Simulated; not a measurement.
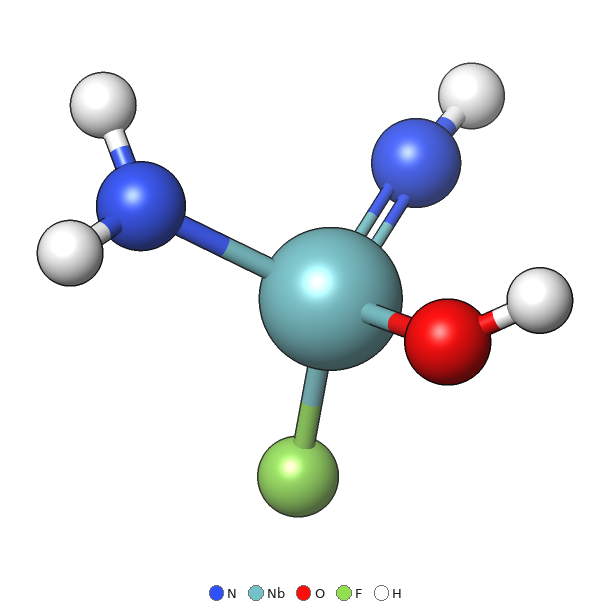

The structure as it stands in the input.

Input file:

```yaml
crystal:
  periodic: [false, false, false]
  atoms:
    - {symbol: N, position_ang: [-0.896052, 0.817565, -1.162468]}
    - {symbol: Nb, position_ang: [0.198361, 0.448357, 0.144458]}
    - {symbol: N, position_ang: [0.896694, -1.328625, -0.321161]}
    - {symbol: O, position_ang: [-0.726196, 0.376898, 1.805212]}
    - {symbol: F, position_ang: [1.591309, 1.721114, 0.255477]}
    - {symbol: H, position_ang: [-1.492268, 1.160205, -1.899861]}
    - {symbol: H, position_ang: [1.487527, -1.866836, 0.298608]}
    - {symbol: H, position_ang: [0.683184, -1.856158, -1.152506]}
    - {symbol: H, position_ang: [-1.654060, 0.481181, 2.015242]}
basis:
  gaussian: {orbitals: def2-SVP}
hamiltonian: {xc: {name: revPBE}, dispersion: d4}
md: {timestep: 0.5 fs, n_steps: 30, ensemble: nvt_langevin, temperature: 700, initial_velocities: maxwell_boltzmann, friction: 0.01, seed: 34}
```

It was started with:

```sh
dft run in.yaml --threads 2 --pin off --events-out ev --progress --plain --max-ram 20480MiB --backend cpu
```

What the program printed (its end):

```
mean field -9357.36723149 eV, -343.8769031058 hartree, gradient 1.5e-5 eV, S^2 0.000000; 0 other end points of the search recorded, 0 dependent functions left out
the calculation of the forces begins
reference -9357.36732599 eV, -343.8769065789 hartree; 24, 24 occupied and 83, 83 virtual orbitals, 1144 factors
1144 factors; their error is unknown
mean field -9357.36723149 eV, -343.8769031058 hartree, gradient 2.5e-5 eV, S^2 0.000000; 1 other end points of the search recorded, 0 dependent functions left out
the calculation of the forces begins
reference -9357.36732599 eV, -343.8769065789 hartree; 24, 24 occupied and 83, 83 virtual orbitals, 1144 factors
md step    30: t =    15.00 fs  T =   343.4 K  F+E_penalty+E_count = -9357.87329402 eV  E_kin = 0.399440 eV  (34 SCF iters, 3 dispersion substeps)
Total energy: -9357.87338853 eV, -343.8955040340 hartree
Atom 0 at    -1.038760     0.819257    -1.075357 Å, force     0.380720     1.311974    -0.050373 eV/Å
Atom 1 at     0.218430     0.458647     0.131601 Å, force     0.029529    -1.022507    -1.380485 eV/Å
Atom 2 at     0.851655    -1.368739    -0.484373 Å, force     0.671856     0.606009     0.976528 eV/Å
Atom 3 at    -0.814659     0.405964     1.699840 Å, force    -0.005306     0.064333     1.265418 eV/Å
Atom 4 at     1.747445     1.655073     0.310915 Å, force    -0.750797    -0.303762    -0.120540 eV/Å
Atom 5 at    -1.719611     1.503919    -1.469768 Å, force     0.321932    -0.694669    -0.031725 eV/Å
Atom 6 at     1.624052    -1.801114     0.082348 Å, force    -0.631736     0.204033    -0.534144 eV/Å
Atom 7 at     0.812386    -1.814709    -1.409307 Å, force    -0.214239     0.074802     0.199365 eV/Å
Atom 8 at    -1.629639     0.772690     2.094048 Å, force     0.198041    -0.240214    -0.324044 eV/Å
Dipole moment:    -0.290468    -0.110510     0.088085 e Å
```

The calculation finished and met its thresholds.

Timing: the run behind this (9 atoms in its input) took 63 s (wall time) on 2 threads (processor not recorded). The program was a development build.
